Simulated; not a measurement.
# NaLi3S: from a guess to a relaxed structure, part 2 of 2

The task: take a trial cell of NaLi3S to zero force and stress.

DFT PBE, scalar-relativistic, plane waves, PAW.

### Step 4. Relaxation on the finer mesh

The end of the coarse run is made exact in the group found at a tolerance of 0.06 Å and reduced to its primitive cell.

input.yaml reads:

```yaml
crystal:
  lattice:
    - [4.8180339262, 0.0, 0.0]
    - [0.0, 4.8180339262, 0.0]
    - [0.0, 0.0, 4.8180339262]
  atoms:
    - { symbol: Na, position: [0.5, 0.5, 0.5] }
    - { symbol: Li, position: [0.0, 0.5, 0.5] }
    - { symbol: Li, position: [0.5, 0.0, 0.5] }
    - { symbol: Li, position: [0.5, 0.5, 0.0] }
    - { symbol: S, position: [0.0, 0.0, 0.0] }
basis:
  ecutwfc: 420
kpoints:
  mp_grid: { grid: [8, 8, 8] }
hamiltonian:
  xc: pbe
scf:
  occupations: { method: gaussian, width: 0.02 }
output:
  forces: true
  stress: true
  eigenvalues: true
relax:
  adjacent_minimum: "off"
  f_tol: 0.01
  max_steps: 80
  cell: { stress_tol: 0.05 }
```

Started as:

```console
> dft run input.yaml --threads 1 --pin off --max-ram 2048MiB --backend cpu --events-out ev --progress --plain --runs-dir out
```

The program printed, cut to the lines that bear on the results:

```text
Warning: RAYON_NUM_THREADS=1 ignored (pool sized by the plan → 1); use --threads N
[...]
Pseudopotentials: kind: paw
Pseudopotential: Na, paw, valence charge 9, recommended cutoff 420 eV (normal), Na.paw
Pseudopotential: Li, paw, valence charge 3, recommended cutoff 420 eV (normal), Li.paw
Pseudopotential: S, paw, valence charge 6, recommended cutoff 420 eV (normal), S.paw
Functional definition: PBE
[...]
Crystal: 5 atoms, lattice volume = 111.843 Å³
Basis set: ecut = 420 eV, 2109 PW (Γ), exchange–correlation on 72×72×72 points (8 copies of the dense FFT grid, shifted against one another)
Bands: 17, of which v1, the nominal top of the filled ones, is band 12 counted from 1 (11 counted from 0)
Symmetry: 48 space group operations
Space group: Pm-3m (ITA 221), of the structure as read, at distance tolerance 4.8e-5 Å
k-points: 35 of 512
[...]
  P = ⅓ Tr σ = 0.0067 GPa (0.067 kbar)
--- Band table (eV; the first three rows and the last of 35) ---
  k-point 0: bands = ["-51.4776", "-45.6796", "-45.6764", "-45.6764", "-23.4345", "-23.4345", "-23.4345", "-9.2340", "-0.0241", "0.3269", "0.3269", "0.3269", "4.5512", "4.5512", "4.5512", "5.4649", "5.4649"]
[...]
--- Relaxed structure (3 steps of the walk, 3 accepted, 1 SCFs on fresh bases) ---
  F+E_penalty+E_count = -3001.32974874 eV   max|allowed force component| = 1.445e-29 eV/Å   (the final SCF, on the basis selected at the relaxed cell)
  cell:  # Å, volume = 114.7011 Å³
    - [4.85872770128524, 6.319457630020617e-34, 2.2469182684517753e-34]
    - [5.677480981891539e-34, 4.85872770128524, 0.0]
    - [-1.6049416203226964e-34, 0.0, 4.85872770128524]
  atoms:
    - { symbol: Na, position: [0.5, 0.5, 0.5] }
    - { symbol: Li, position: [3.131246367759778e-35, 0.5, 0.5] }
    - { symbol: Li, position: [0.5, 1.1125917944938163e-34, 0.5] }
    - { symbol: Li, position: [0.5, 0.5, 2.3317792100384972e-35] }
    - { symbol: S, position: [1.3457697155009135e-34, -9.19387231371692e-35, -6.662226314429638e-36] }
```

Wall time 8.3 s (1 thread of Intel Xeon 6975P-C (Granite Rapids), shared host); peak memory 0.42 GiB.

Step by step:

```
step  E - E(step 1) (eV/cell)  largest force component (eV/Å)  pressure (GPa)  volume (Å³)
   1                   0.0000                          0.0000            0.35       111.84
   2                  -0.0019                          0.0000            0.22       112.93
   3                  -0.0031                          0.0000            0.01       114.70
   4                  -0.0032                          0.0000            0.01       114.70
```

Step 1 is the start. Step 4 repeats the geometry before it on a plane-wave basis chosen anew for that cell, so its energy need not be comparable with the rows above.

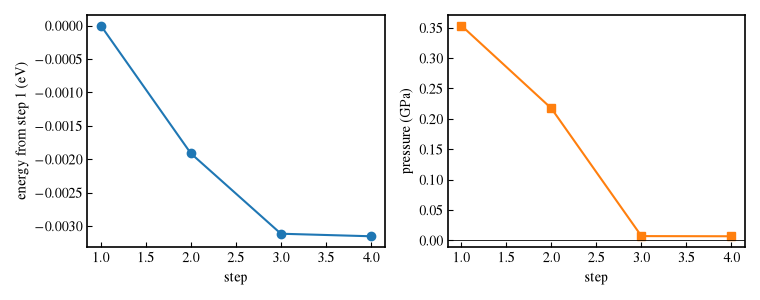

Energy and pressure along the relaxation.

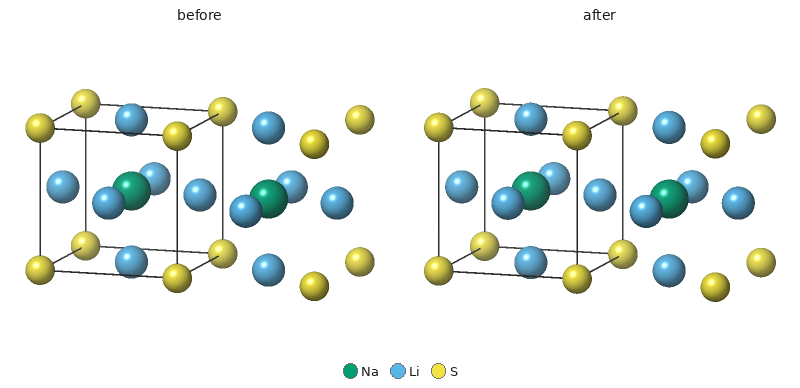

Before and after, at one scale. The change is too small to see at this scale.

|  | before | after | change |
| --- | --- | --- | --- |
| a (Å) | 4.818 | 4.859 | +0.8 % |
| b (Å) | 4.818 | 4.859 | +0.8 % |
| c (Å) | 4.818 | 4.859 | +0.8 % |
| volume (Å³/atom) | 22.37 | 22.94 | +2.6 % |
| shortest distance (Å) | 2.409 | 2.429 | +0.8 % |
| space group (0.01 Å) | Pm-3m | Pm-3m | same |

The run keeps the 48 symmetry operations of the start, so it could not have lowered the symmetry.

### Step 5. Changed: chi_scale 0.0

input.yaml reads:

```yaml
crystal:
  lattice:
    - [4.8587277013, 0.0, 0.0]
    - [0.0, 4.8587277013, 0.0]
    - [0.0, 0.0, 4.8587277013]
  atoms:
    - { symbol: Na, position: [0.5, 0.5, 0.5] }
    - { symbol: Li, position: [0.0, 0.5, 0.5] }
    - { symbol: Li, position: [0.5, 0.0, 0.5] }
    - { symbol: Li, position: [0.5, 0.5, 0.0] }
    - { symbol: S, position: [0.0, 0.0, 0.0] }
basis:
  ecutwfc: 420
kpoints:
  mp_grid: { grid: [8, 8, 8] }
hamiltonian:
  xc: pbe
scf:
  occupations: { method: gaussian, width: 0.02 }
  initial_density: { chi_scale: 0.0 }
output:
  forces: true
  eigenvalues: true
  stress: true
```

Started as:

```console
> dft run input.yaml --threads 1 --pin off --max-ram 2048MiB --backend cpu --events-out ev --progress --plain --runs-dir out
```

The program printed, cut to the lines that bear on the results:

```text
Warning: RAYON_NUM_THREADS=1 ignored (pool sized by the plan → 1); use --threads N
[...]
Pseudopotentials: kind: paw
Pseudopotential: Na, paw, valence charge 9, recommended cutoff 420 eV (normal), Na.paw
Pseudopotential: Li, paw, valence charge 3, recommended cutoff 420 eV (normal), Li.paw
Pseudopotential: S, paw, valence charge 6, recommended cutoff 420 eV (normal), S.paw
Functional definition: PBE
[...]
Crystal: 5 atoms, lattice volume = 114.701 Å³
Basis set: ecut = 420 eV, 2205 PW (Γ), exchange–correlation on 72×72×72 points (8 copies of the dense FFT grid, shifted against one another)
Bands: 17, of which v1, the nominal top of the filled ones, is band 12 counted from 1 (11 counted from 0)
Symmetry: 48 space group operations
Space group: Pm-3m (ITA 221), of the structure as read, at distance tolerance 4.9e-5 Å
k-points: 35 of 512
[...]
SCF converged after 8 iterations
Free energy (F): -3001.329749 eV
[...]
E sigma→0 (E₀):  -3001.329749 eV
Entropy (-TS):   -0.000000 eV (-0.000 meV/atom)
Fermi energy:    2.215116 eV
[...]
--- Forces (eV/Å), atoms counted from 1 ---
  atom   1  Na     0.00000000     0.00000000     0.00000000
  atom   2  Li     0.00000000    -0.00000000    -0.00000000
  atom   3  Li    -0.00000000    -0.00000000    -0.00000000
  atom   4  Li     0.00000000     0.00000000    -0.00000000
  atom   5  S     -0.00000000     0.00000000     0.00000000
[...]
--- Stress (GPa, compression-positive) ---
        0.006676       0.000000       0.000000
        0.000000       0.006676       0.000000
       -0.000000       0.000000       0.006676
  P = ⅓ Tr σ = 0.0067 GPa (0.067 kbar)
--- Band table (eV; the first three rows and the last of 35) ---
  k-point 0: bands = ["-51.4777", "-45.6797", "-45.6765", "-45.6765", "-23.4346", "-23.4346", "-23.4346", "-9.2340", "-0.0241", "0.3269", "0.3269", "0.3269", "4.5512", "4.5512", "4.5512", "5.4649", "5.4649"]
[...]
```

Wall time 2.1 s (1 thread of Intel Xeon 6975P-C (Granite Rapids), shared host); peak memory 0.39 GiB.

```
    run     ending  energy change  pressure (GPa)  gap (eV)  force (eV/Å)  cycles   time
 step 4  converged              0             0.0      0.13          0.00       -  8.3 s
variant  converged   0.0 meV/atom             0.0      0.13          0.00       8  2.1 s
```

Same state: the changed start leaves the energy within 0.5 meV/atom.

### Step 6. Results

What follows sums up all 2 parts. Changes of volume or cell count from the first structure of part 1.

```
                              quantity                                                                      value
symmetry at the end (tolerance 0.02 Å)                                                space group Pm-3m (No. 221)
                     conventional cell  a = 4.859 Å, b = 4.859 Å, c = 4.859 Å, α = 90.00°, β = 90.00°, γ = 90.00°
                                volume                                                              22.94 Å³/atom
              energy over the elements                                                              +0.24 eV/atom
                       gap on the mesh                                                                    0.13 eV
```

**Reading.** The space group Pm-3m (No. 221) is kept, and the volume per atom grows by 19.1 % from the first guess. The formation energy is positive, so the separate elements lie lower. No finished test with a distortion of lower symmetry is shown, so the end may be a saddle point.
